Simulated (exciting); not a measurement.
# O K-edge absorption of LuTlO2, all-electron BSE, part 2 of 3

Aim: the O K absorption edge of LuTlO2 with the electron–hole interaction treated explicitly, and what each term of the kernel does.

exciting sodium; X-ray absorption, core-level Bethe-Salpeter equation, exchange and statically screened direct term, Tamm-Dancoff, all-electron LAPW+lo LDA.

So far. Step 3 (A richer basis for the empty states): Against the first ground state the total energy moves by -11 meV an atom and the gap by -0.01 eV.

## 4. Screening, kernels and BSE for O atom 3

The absorber has 3 Lu at 2.25 Å (pyramidal, site symmetry 3m).

input.xml reads:

```
<input>
  <title>LuTlO2</title>
  <structure speciespath="." autormt="false" epslat="1.0e-5">
    <crystal>
      <basevect>3.2181884881 1.8580219899 12.2948707203</basevect>
      <basevect>-3.2181884881 1.8580219899 12.2948707203</basevect>
      <basevect>0.0000000000 -3.7160439798 12.2948707203</basevect>
    </crystal>
    <species speciesfile="Tl.xml" rmt="2.300">
      <atom coord="0.0000000000 0.0000000000 0.0000000000"/>
    </species>
    <species speciesfile="Lu.xml" rmt="2.240">
      <atom coord="0.5000000000 0.5000000000 0.5000000000"/>
    </species>
    <species speciesfile="O.xml" rmt="1.880">
      <atom coord="0.2224370000 0.2224370000 0.2224370000"/>
      <atom coord="0.7775630000 0.7775630000 0.7775630000"/>
    </species>
  </structure>
  <groundstate do="skip" xctype="LDA_PW" ngridk="4 4 4" rgkmax="7" gmaxvr="14" nempty="8" swidth="0.001" maxscl="100" epsengy="1e-5"/>
  <xs xstype="BSE" ngridk="3 3 3" ngridq="3 3 3" vkloff="0.097 0.273 0.493" rgkmax="7" nempty="33" gqmax="3" lmaxapwwf="5" lmaxemat="2" broad="0.01654" tevout="true">
    <energywindow intv="17.983 19.600" points="439"/>
    <screening screentype="full" nempty="54"/>
    <BSE xas="true" xasspecies="3" xasatom="1" xasedge="K" bsetype="singlet" nstlxas="1 29"/>
    <qpointset>
      <qpoint>0 0 0</qpoint>
    </qpointset>
    <plan>
      <doonly task="xsgeneigvec"/>
      <doonly task="writepmatxs"/>
      <doonly task="scrgeneigvec"/>
      <doonly task="scrwritepmat"/>
      <doonly task="screen"/>
      <doonly task="scrcoulint"/>
      <doonly task="exccoulint"/>
    </plan>
  </xs>
</input>
```

input.xml for the last start (plan only) reads:

```
  <plan>
    <doonly task="bse"/>
  </plan>
```

The run is started by

```sh
> OMP_NUM_THREADS=1 mpirun -n 4 exciting
> OMP_NUM_THREADS=4 exciting
```

Numbers of over 12 decimals in the logs are rounded to 6 here.

The log of the run:

```text
| EXCITING SODIUM started for task xsgeneigvec ( 301)                          =
One-shot GS runs for BSE calculations
One-shot GS runs for k+qmt/2 grids
Info(xsgeneigvec): Generating eigenvectors for Q-point      1
Info(xsgeneigvec): Generation of eigenvectors finished
| EXCITING SODIUM started for task writepmatxs ( 320)                          =
Info(writepmatxs): Momentum matrix elements finished
| EXCITING SODIUM started for task scrgeneigvec ( 401)                         =
One-shot GS runs for BSE calculations
One-shot GS runs for k+qmt/2 grids
Info(xsgeneigvec): Generating eigenvectors for Q-point      1
Using screening GS parameters.
Info(xsgeneigvec): Generation of eigenvectors finished
| EXCITING SODIUM started for task scrwritepmat ( 420)                         =
Info(writepmatxs): Momentum matrix elements finished
Info(scrwritepmat): Momentum matrix elements for screening finished
| EXCITING SODIUM started for task screen ( 430)                               =
Info(screenlauncher): Calculating screening for unshifted q-grid.
Info(screenlauncher): Number of q points:       6
Info(screenlauncher): lowest (partially)  unoccupied state:     29
Info(screenlauncher): highest (partially) occupied state  :     28
Info(screenlauncher): number of occupied states considered:   28
Info(screenlauncher): number of unoccupied states considered:   55
Info(screenlauncher): Starting loop over q-points
Info(screenlauncher): Screening for unshifted q-grid finished
Info(screenlauncher): Screening finished
| EXCITING SODIUM started for task scrcoulint ( 440)                           =
Info(scrcoulintlauncher): Setting up screened Coulomb interaction matrix W.
Info(scrcoulintlauncher): Using momentum transfer vectors from list :   1 to  1
Info(scrcoulintlauncher): Calculating screened Coulomb interaction matrix W
Info(scrcoulintlauncher): Momentum transfer list index: iqmt=  1
Info(scrcoulintlauncher): Momentum transfer: vqmtl=   0.000   0.000   0.000
Info(scrcoulintlauncher): Calculating RR block of W
Info(scrcoulint): Inspecting occupations...
Info(setranges_modxs): Number of non-reduced k-points:       27
Info(setranges_modxs): Number of states considered:       62
Info(setranges_modxs): Number of (partially) occupied states:        2
Info(setranges_modxs): Highest (partially) occupied states:       28
Info(setranges_modxs): Number of (partially) unoccupied states:       34
Info(setranges_modxs): Lowest (partially) unoccupied states:       29
Info(scrcoulint): Selecting transitions...
Info(select_transitions): Inspecting transitions in the  band interval:
  lowest occupied state:   1
  highest occupied state:   2
  lowest unoccupied state:  29
  highest unoccupied state:  57
  Opening gap with a scissor of:      0.000/H      0.000/eV
Info(select_transitions): Number of participating transitions:    1566
Info(scrcoulint): Size of file SCCLI will be about     0.018948 GB
Info(scrcoulint): Using q-grid
Info(scrcoulint): Number of reduced q-points:      6
Info(scrcoulint): Number of non-reduced q-points:     27
Info(scrcoulint): Calculating W(G1,G2,qr) fourier coefficients
Info(scrcoulint): Calculating W matrix elements
Info(scrcoulintlauncher): Screened coulomb interaction finished for iqmt=   1
| EXCITING SODIUM started for task exccoulint ( 441)                           =
Info(exccoulintlauncher): Setting up exchange interaction matrix V.
Info(exccoulintlauncher): Using momentum transfer vectors from list :   1 to  1
Info(exccoulintlauncher):Calculating exchange interaction matrix V
Info(exccoulintlauncher): Momentum transfer list index: iqmt=  1
Info(exccoulintlauncher): Momentum transfer: vqmtl=   0.000   0.000   0.000
Info(exccoulintlauncher): Calculating RR block of V
Info(exccoulint): Inspecting occupations...
Info(setranges_modxs): Number of non-reduced k-points:       27
Info(setranges_modxs): Number of states considered:       62
Info(setranges_modxs): Number of (partially) occupied states:        2
Info(setranges_modxs): Highest (partially) occupied states:       28
Info(setranges_modxs): Number of (partially) unoccupied states:       34
Info(setranges_modxs): Lowest (partially) unoccupied states:       29
Info(exccoulint): Selecting transitions...
Info(select_transitions): Inspecting transitions in the  band interval:
  lowest occupied state:   1
  highest occupied state:   2
  lowest unoccupied state:  29
  highest unoccupied state:  57
  Opening gap with a scissor of:      0.000/H      0.000/eV
Info(select_transitions): Number of participating transitions:    1566
Info(exccoulint): Size of file EXCLI will be about     0.018948 GB
Info(exccoulint): Generating plane wave matrix elements for momentum transfer iqmt=   1
  Timing (in seconds)	   :     259.227
Info(exccoulint): Generating V matrix elements
Info(exccoulint): Zeroing Coulomb potential at G+qmt index:  1
Info(exccoulintlauncher): Exchange interaction finished for iqmt=   1
| EXCITING SODIUM started for task bse ( 445)                                  =
Info(bselauncher): Init time:    3.040835
Info(bselauncher): Setting up and diagonalizing BSE Hamiltonian.
Info(bselauncher): Using momentum transfer vectors from list :   1 to  1
Info(bselauncher): Distributing qmt-points over   1 processes.
Info(bselauncher): BSE type: singlet
Info(bselauncher): Momentum transfer list index: iqmt=  1
Info(bselauncher): Momentum transfer: vqmtl=   0.000   0.000   0.000
Info(bse): Inspecting occupations...
Info(setranges_modxs): Number of non-reduced k-points:       27
Info(setranges_modxs): Number of states considered:       62
Info(setranges_modxs): Number of (partially) occupied states:        2
Info(setranges_modxs): Highest (partially) occupied states:       28
Info(setranges_modxs): Number of (partially) unoccupied states:       34
Info(setranges_modxs): Lowest (partially) unoccupied states:       29
Info(select_transitions): Inspecting transitions in the  band interval:
  lowest occupied state:   1
  highest occupied state:   2
  lowest unoccupied state:  29
  highest unoccupied state:  57
  Opening gap with a scissor of:      0.000/H      0.000/eV
Info(select_transitions): Number of participating transitions:    1566
Info(bse): Selecting transitions...
Info(bse):bsegap (eV):   501.687778
Info(bse): Assembling BSE matrix
  RR/RA blocks of global BSE-Hamiltonian:
  Size of the Hamiltonian:    1566
  Number of k-points:      27
  Distributing matrix to   1 processes
  Local matrix shape   1566 x  1566
Info(bse): max local RAM needed for BSE matrices ~     0.036543 GB
Info(setup_bse_block): Setting up RR part of hamiltonian
Info(setup_bse_block): Singlet spin state
Info(bse): Diagonalizing RR Hamiltonian (TDA)
Info(bse): Invoking Lapack routine ZHEEVR
      1566 eigen solutions found in the interval:
         i1=       1 i2=    1566
Info(bse): Writing excition energies and oscillator strengths to text file.
Info(makespectrum_dist): Making spectrum using formula for coupling with time reversed AR basis.
Info(makespectrum_dist): Using formalism for vanishing momentum transfer.
Info(writederived): Writing quantities derived from the macroscopic dielectric function.
Info(bselauncher): Spectrum finished for iqmt=  1
Info(bselauncher): All done for BSE type singlet
```

Run time: 26 min. Hardware: 4 MPI ranks of Intel Xeon at 2.70GHz, shared host.

Wall time by task: xsgeneigvec 20 s, writepmatxs 12 s, scrgeneigvec 7.1 s, scrwritepmat 8.5 s, screen 9.5 min, scrcoulint 11 min, exccoulint 4.4 min, bse 7.8 s.

The O K spectrum of O atom 3 (energy from the Kohn–Sham onset, core level to the lowest empty state found on the meshes used, 501.35 eV; the ground-state mesh sets it, and the shifted mesh has its lowest transition 0.34 eV above it; Im ε scaled to the maximum of the singlet run; cut below the end of the band set):

```csv
E (eV),isotropic,ε ⊥ c,ε ∥ c
-4.0,0.02,0.02,0.03
-3.0,0.03,0.03,0.05
-2.0,0.06,0.04,0.09
-1.0,0.17,0.09,0.33
0.0,0.44,0.29,0.72
1.0,0.39,0.35,0.47
2.0,0.70,0.71,0.68
3.0,0.88,1.00,0.64
4.0,0.66,0.67,0.64
5.0,0.49,0.44,0.60
6.0,0.50,0.37,0.78
7.0,0.55,0.49,0.67
8.0,0.95,1.17,0.49
9.0,0.64,0.79,0.35
10.0,0.44,0.51,0.31
11.0,0.32,0.36,0.24
12.0,0.26,0.24,0.29
13.0,0.24,0.21,0.31
14.0,0.26,0.24,0.32
15.0,0.28,0.27,0.30
16.0,0.37,0.33,0.44
17.0,0.31,0.25,0.43
18.0,0.22,0.18,0.29
19.0,0.19,0.16,0.25
20.0,0.18,0.17,0.20
21.0,0.20,0.21,0.18
22.0,0.21,0.20,0.24
23.0,0.21,0.20,0.22
```

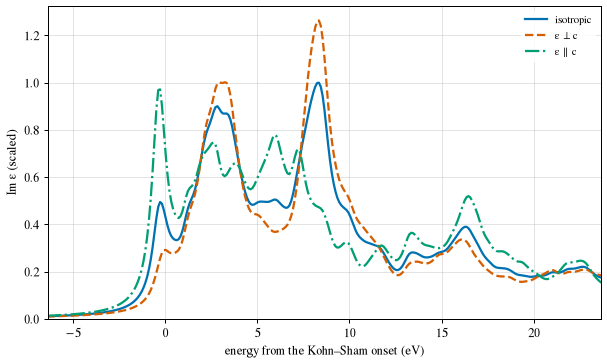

The O K edge of O atom 3.

Maxima (height): -0.3 eV (0.50), 2.8 eV (0.90), 5.9 eV (0.51), 8.3 eV (1.00), 13.5 eV (0.28), 16.3 eV (0.39) and 22.7 eV (0.22).

The Hamiltonian has 1566 rows. The lowest groups of eigenvalues and the brightest ones, on the scale above (the program counts from the shifted mesh's onset, 0.34 eV higher). Core spinors bring spin-forbidden partners, so dark means forbidden by spin or by symmetry, and the shifted mesh splits states that symmetry would keep together:

```csv
energy (eV),states within 10 meV,relative strength
-0.365,1,dark
-0.345,1,1.00
-0.144,2,0.28
-0.026,2,0.10
0.103,2,0.028
0.206,2,0.052
1.204,2,0.45
2.113,2,0.39
2.231,2,0.29
2.731,2,0.54
3.399,4,0.29
```

## 5. Independent particles

input.xml: that of step 4 with these lines changed.

```diff
@@ -23,3 +23,3 @@
     <screening screentype="full" nempty="54"/>
-    <BSE xas="true" xasspecies="3" xasatom="1" xasedge="K" bsetype="singlet" nstlxas="1 29"/>
+    <BSE xas="true" xasspecies="3" xasatom="1" xasedge="K" bsetype="IP" nstlxas="1 29"/>
     <qpointset>
@@ -28,9 +28,3 @@
     <plan>
-      <doonly task="xsgeneigvec"/>
-      <doonly task="writepmatxs"/>
-      <doonly task="scrgeneigvec"/>
-      <doonly task="scrwritepmat"/>
-      <doonly task="screen"/>
-      <doonly task="scrcoulint"/>
-      <doonly task="exccoulint"/>
+      <doonly task="bse"/>
     </plan>
```

The run is started by

```sh
> OMP_NUM_THREADS=4 exciting
```

The log of the run:

```text
| EXCITING SODIUM started for task bse ( 445)                                  =
Info(bselauncher): Init time:    3.498151
Info(bselauncher): Setting up and diagonalizing BSE Hamiltonian.
Info(bselauncher): Using momentum transfer vectors from list :   1 to  1
Info(bselauncher): Distributing qmt-points over   1 processes.
Info(bselauncher): BSE type: IP
Info(bselauncher): Momentum transfer list index: iqmt=  1
Info(bselauncher): Momentum transfer: vqmtl=   0.000   0.000   0.000
Info(bse): Inspecting occupations...
Info(setranges_modxs): Number of non-reduced k-points:       27
[...]
highest unoccupied state:  57
  Opening gap with a scissor of:      0.000/H      0.000/eV
Info(select_transitions): Number of participating transitions:    1566
Info(bse): Selecting transitions...
Info(bse):bsegap (eV):   501.687778
Info(bse): IP requested, nothing much to do
Info(bse): Writing excition energies and oscillator strengths to text file.
Info(makespectrum_dist): Making spectrum using formula for coupling with time reversed AR basis.
Info(makespectrum_dist): Using formalism for vanishing momentum transfer.
Info(writederived): Writing quantities derived from the macroscopic dielectric function.
Info(bselauncher): Spectrum finished for iqmt=  1
Info(bselauncher): All done for BSE type IP
```

The job ended after 6 s (4 threads).

Maxima (height): 4.4 eV (0.69), 9.5 eV (1.03), 14.1 eV (0.33), 17.1 eV (0.49) and 23.3 eV (0.31); 1 lower ones aren't listed. The spectrum differs from the singlet run by 55 % r.m.s. Moving the earlier curve by +1.6 eV leaves 25 %. The highest maximum lies at 9.5 eV (1.03), against 8.3 eV (1.00).

## 6. Exchange alone

input.xml: that of step 5 with these lines changed.

```diff
@@ -23,3 +23,3 @@
     <screening screentype="full" nempty="54"/>
-    <BSE xas="true" xasspecies="3" xasatom="1" xasedge="K" bsetype="IP" nstlxas="1 29"/>
+    <BSE xas="true" xasspecies="3" xasatom="1" xasedge="K" bsetype="RPA" nstlxas="1 29"/>
     <qpointset>
```

The run is started by

```sh
> OMP_NUM_THREADS=4 exciting
```

The log of the run:

```text
| EXCITING SODIUM started for task bse ( 445)                                  =
Info(bselauncher): Init time:    3.127552
Info(bselauncher): Setting up and diagonalizing BSE Hamiltonian.
Info(bselauncher): Using momentum transfer vectors from list :   1 to  1
Info(bselauncher): Distributing qmt-points over   1 processes.
Info(bselauncher): BSE type: RPA
Info(bselauncher): Momentum transfer list index: iqmt=  1
Info(bselauncher): Momentum transfer: vqmtl=   0.000   0.000   0.000
Info(bse): Inspecting occupations...
Info(setranges_modxs): Number of non-reduced k-points:       27
[...]
Info(setup_bse_block): Setting up RR part of hamiltonian
Info(setup_bse_block): Using RPA approximation
Info(bse): Diagonalizing RR Hamiltonian (TDA)
Info(bse): Invoking Lapack routine ZHEEVR
      1566 eigen solutions found in the interval:
         i1=       1 i2=    1566
Info(bse): Writing excition energies and oscillator strengths to text file.
Info(makespectrum_dist): Making spectrum using formula for coupling with time reversed AR basis.
Info(makespectrum_dist): Using formalism for vanishing momentum transfer.
Info(writederived): Writing quantities derived from the macroscopic dielectric function.
Info(bselauncher): Spectrum finished for iqmt=  1
Info(bselauncher): All done for BSE type RPA
```

Wall time 10 s (4 threads).

Maxima (height): 4.5 eV (0.67), 9.6 eV (1.02), 14.1 eV (0.33), 17.1 eV (0.49) and 23.3 eV (0.32); 1 lower ones aren't listed. The spectrum differs from the independent-particle run by 3 % r.m.s.

## 7. Broadening

Changed against the first singlet run: half width (eV) from 0.45 to 1.35.

input.xml: that of step 6 with these lines changed.

```diff
@@ -20,6 +20,6 @@
   <groundstate do="skip" xctype="LDA_PW" ngridk="4 4 4" rgkmax="7" gmaxvr="14" nempty="8" swidth="0.001" maxscl="100" epsengy="1e-5"/>
-  <xs xstype="BSE" ngridk="3 3 3" ngridq="3 3 3" vkloff="0.097 0.273 0.493" rgkmax="7" nempty="33" gqmax="3" lmaxapwwf="5" lmaxemat="2" broad="0.01654" tevout="true">
+  <xs xstype="BSE" ngridk="3 3 3" ngridq="3 3 3" vkloff="0.097 0.273 0.493" rgkmax="7" nempty="33" gqmax="3" lmaxapwwf="5" lmaxemat="2" broad="0.04961" tevout="true">
     <energywindow intv="17.983 19.600" points="439"/>
     <screening screentype="full" nempty="54"/>
-    <BSE xas="true" xasspecies="3" xasatom="1" xasedge="K" bsetype="RPA" nstlxas="1 29"/>
+    <BSE xas="true" xasspecies="3" xasatom="1" xasedge="K" bsetype="singlet" nstlxas="1 29"/>
     <qpointset>
```

The run is started by

```sh
> OMP_NUM_THREADS=4 exciting
```

The log of the run:

```text
| EXCITING SODIUM started for task bse ( 445)                                  =
Info(bselauncher): Init time:    3.175351
Info(bselauncher): Setting up and diagonalizing BSE Hamiltonian.
Info(bselauncher): Using momentum transfer vectors from list :   1 to  1
Info(bselauncher): Distributing qmt-points over   1 processes.
Info(bselauncher): BSE type: singlet
Info(bselauncher): Momentum transfer list index: iqmt=  1
Info(bselauncher): Momentum transfer: vqmtl=   0.000   0.000   0.000
Info(bse): Inspecting occupations...
[...]
Info(setup_bse_block): Setting up RR part of hamiltonian
Info(setup_bse_block): Singlet spin state
Info(bse): Diagonalizing RR Hamiltonian (TDA)
Info(bse): Invoking Lapack routine ZHEEVR
      1566 eigen solutions found in the interval:
         i1=       1 i2=    1566
Info(bse): Writing excition energies and oscillator strengths to text file.
Info(makespectrum_dist): Making spectrum using formula for coupling with time reversed AR basis.
Info(makespectrum_dist): Using formalism for vanishing momentum transfer.
Info(writederived): Writing quantities derived from the macroscopic dielectric function.
Info(bselauncher): Spectrum finished for iqmt=  1
Info(bselauncher): All done for BSE type singlet
```

Elapsed: 10 s, on 4 threads.

The spectrum differs from the singlet run by 22 % r.m.s. The highest maximum lies at 8.1 eV (0.65), against 8.3 eV (1.00). Only the width of each line changes; the area stays. A table step wider than the lines misses their tops.

```csv
E (eV),first run,this run
-10.0,0.01,0.02
-9.0,0.01,0.02
-8.0,0.01,0.02
-7.0,0.01,0.03
-6.0,0.01,0.04
-5.0,0.02,0.05
-4.0,0.02,0.06
-3.0,0.03,0.09
-2.0,0.06,0.14
-1.0,0.17,0.24
0.0,0.44,0.35
1.0,0.39,0.43
2.0,0.70,0.57
3.0,0.88,0.64
4.0,0.66,0.59
5.0,0.49,0.53
6.0,0.50,0.52
7.0,0.55,0.57
8.0,0.95,0.65
9.0,0.64,0.58
10.0,0.44,0.45
11.0,0.32,0.36
12.0,0.26,0.30
13.0,0.24,0.28
14.0,0.26,0.28
15.0,0.28,0.29
16.0,0.37,0.30
17.0,0.31,0.28
18.0,0.22,0.24
19.0,0.19,0.21
20.0,0.18,0.20
21.0,0.20,0.20
22.0,0.21,0.20
23.0,0.21,0.19
```

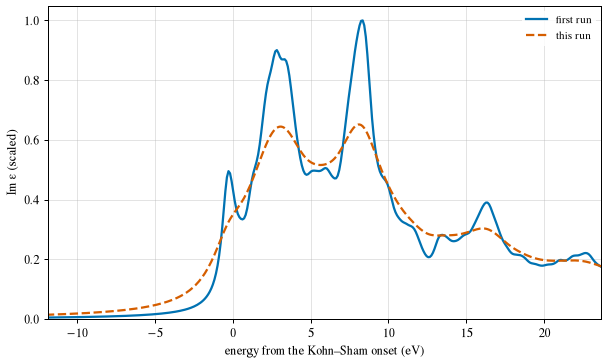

This run beside the first singlet run.

(Continued in part 3 of 3.)

[Banner, clock and machine lines of the logs are left out without a mark of their own.]

[Logs are printed without paths, hosts, clocks, repeated set-up lines and the standing remarks that a program may print on its own settings, such as how far it seeks lower states.]

[Hosts, paths, dates, database ids (printed as entryN), source tags and the programs' standing remarks are cut or masked in the printed files.]
